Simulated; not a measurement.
System: the Nb³⁺ ion, configuration [Kr] 4d2 (high spin). Method: scalar-relativistic Kohn-Sham, BLYP, spin-polarised, spherical densities, finite nucleus; computed with the in-house radial solver.

```
Z 41
configuration [Kr] 4d2 4d0
relativity scalar-relativistic
functional b88,lyp
spin polarised
nucleus finite rms 4.324 fm
c 137.035999084
```

Wanted: the number of electrons inside radius r (solid) and the radial density 4πr²ρ (dashed).

The count levels off at 38 electrons. Half of them lie within 0.404 bohr, 90 % within 1.41 bohr and 99 % within 2.47 bohr. The radial density has minima at 0.0510, 0.228 and 0.931 bohr, where the count stands at 2.0, 11.1 and 29.7; these part the shells that the density resolves.

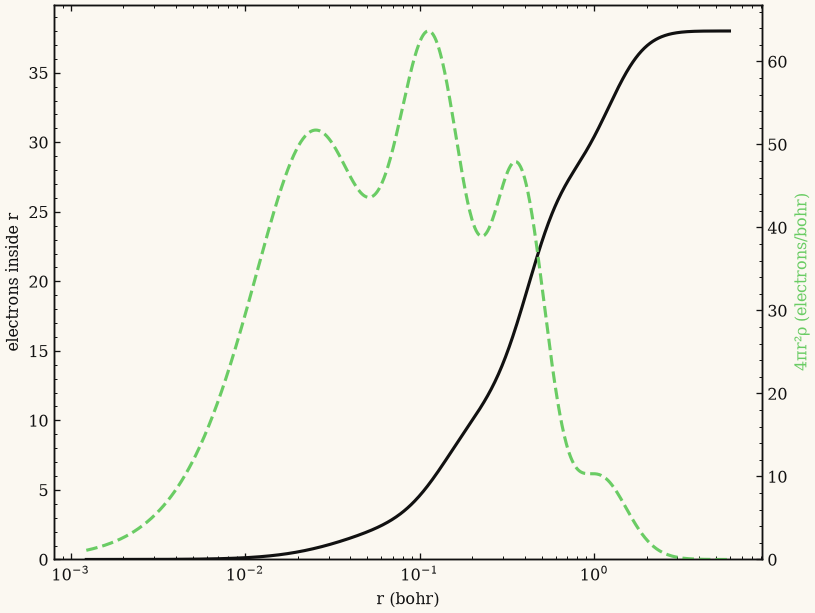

The run behind this took 0.25 s on one thread (processor not recorded).
